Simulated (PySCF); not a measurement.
NMR shielding calculation of C4H6O2

System: C4H6O2 (beta-butyrolactone), SMILES C[C@@H]1CC(=O)O1.
Method: GIAO PBE0/pcSseg-1 NMR shielding, non-relativistic, gas phase (PySCF 2.14.0).

The geometry comes from this level: GFN2-xTB, MD frame at 11400 fs, 350 K. Figures and captions count atoms from 1; the log counts them from 0 in places.

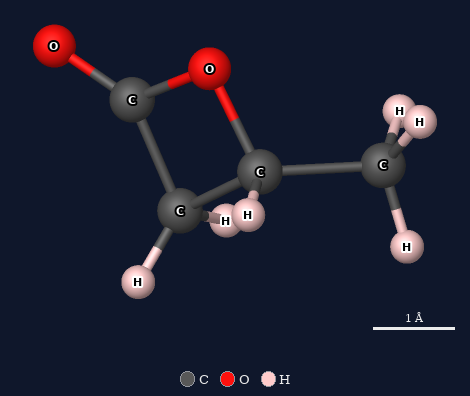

The structure (ball-and-stick view, seen at a tilt).

Input file
```
{"job": {"kind": "nmr", "xc": "PBE0", "basis": "pcSseg-1", "pop": false}, "charge": 0, "multiplicity": 1}
C      3.556974    -3.199661    -3.273279
C      2.490483    -2.371605    -2.519269
C      0.980424    -2.796935    -2.549778
C      0.846663    -1.401828    -3.129791
O      0.020593    -0.587605    -3.414463
O      2.171901    -1.157914    -3.179204
H      3.573934    -4.132561    -2.773720
H      4.457894    -2.642254    -3.308316
H      3.300124    -3.267542    -4.357103
H      2.836231    -2.216804    -1.527645
H      0.830930    -3.675590    -3.300196
H      0.566666    -3.066290    -1.634415
```

The first line tells a small driver script what to run in PySCF; the rest is the geometry in Å.

Run on 1 CPU thread, shared host.

Launched with:
```bash
OMP_NUM_THREADS=1 python <driver script> task.json out
```

Output
```
coarse grid: 10240 points
cycle   1  E = -305.8695025653  dE =  1.071e+00  |g| = 9.055e-01  |ddm| = 3.035e+00
cycle   2  E = -305.4789938968  dE =  3.905e-01  |g| = 1.718e+00  |ddm| = 1.986e+00
cycle   3  E = -306.0123071287  dE = -5.333e-01  |g| = 2.614e-01  |ddm| = 1.495e+00
cycle   4  E = -306.0245373502  dE = -1.223e-02  |g| = 9.345e-02  |ddm| = 2.221e-01
cycle   5  E = -306.0258600497  dE = -1.323e-03  |g| = 2.789e-02  |ddm| = 6.327e-02
cycle   6  E = -306.0260303561  dE = -1.703e-04  |g| = 4.839e-03  |ddm| = 2.141e-02
cycle   7  E = -306.0260347386  dE = -4.383e-06  |g| = 1.309e-03  |ddm| = 3.707e-03
final grid: 99480 points
cycle   8  E = -306.0843947120  dE = -1.193e-05  |g| = 1.429e-02  |ddm| = 2.283e-02
cycle   9  E = -306.0843260689  dE =  6.864e-05  |g| = 2.413e-02  |ddm| = 2.486e-02
cycle  10  E = -306.0844308826  dE = -1.048e-04  |g| = 2.618e-03  |ddm| = 1.654e-02
cycle  11  E = -306.0844321319  dE = -1.249e-06  |g| = 4.765e-04  |ddm| = 1.743e-03
cycle  12  E = -306.0844321697  dE = -3.782e-08  |g| = 1.408e-04  |ddm| = 3.871e-04
cycle  13  E = -306.0844321741  dE = -4.318e-09  |g| = 2.350e-05  |ddm| = 1.260e-04
cycle  14  E = -306.0844321742  dE = -1.215e-10  |g| = 8.501e-06  |ddm| = 2.823e-05
```

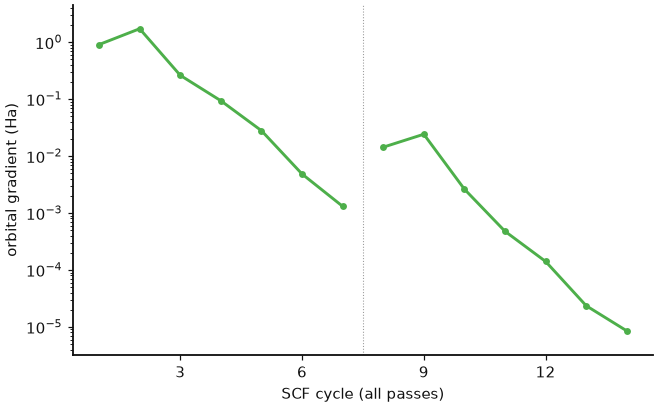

Convergence of the self-consistent field: orbital gradient against the SCF cycle. The dotted line marks the change from a coarse to the final integration grid. The first 7 cycles use a coarse grid, the final grid takes over at cycle 8, and the field converges after 14 cycles in all.

```
converged SCF energy = -306.0844321742

GIAO shielding tensors (ppm)
atom      isotropic    diamagn.    paramagn.     s11        s22        s33       span
  0 C      162.986     246.469     -83.483    144.327    157.419    187.211     42.883
  1 C      120.738     246.637    -125.899     84.934    124.391    152.889     67.955
  2 C      136.690     251.295    -114.604    103.895    139.157    167.020     63.125
  3 C       18.303     249.430    -231.127    -93.616     70.372     78.154    171.769
  4 O     -109.872     405.452    -515.324   -341.096   -218.494    229.975    571.070
  5 O       47.393     405.801    -358.407   -155.708    109.032    188.855    344.563
  6 H       31.049      25.364       5.684     27.099     28.744     37.302     10.203
  7 H       30.268      26.875       3.393     26.495     28.166     36.143      9.649
  8 H       29.822      25.430       4.392     26.586     28.331     34.548      7.962
  9 H       27.989      35.680      -7.692     24.778     27.780     31.408      6.630
 10 H       27.085      27.088      -0.002     24.231     26.400     30.624      6.393
 11 H       29.200      35.322      -6.122     26.473     27.584     33.543      7.071
```

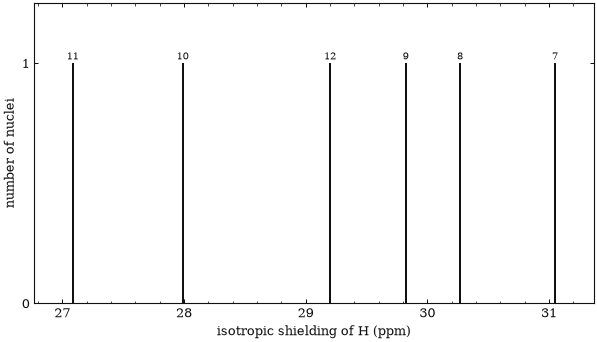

Isotropic shieldings of the hydrogen nuclei in this fixed geometry, labelled by atom number; shielding grows to the right, so chemical shift grows to the left. The least shielded is H11 (27.1 ppm), the most shielded H7 (31.0 ppm).

Key numbers

- outcome: converged
- total energy: −306.084432 hartree
- HOMO: −8.17 eV
- LUMO: 0.04 eV
- dipole moment: 4.56 D
- isotropic shielding, C: 18.3 to 163.0 ppm
- isotropic shielding, O: −109.9 to 47.4 ppm
- isotropic shielding, H: 27.1 to 31.0 ppm
- wall time: 8.9 s
- peak memory: 0.65 GiB

Hardware: one thread of Arm Neoverse V1. The machine was shared with other jobs.
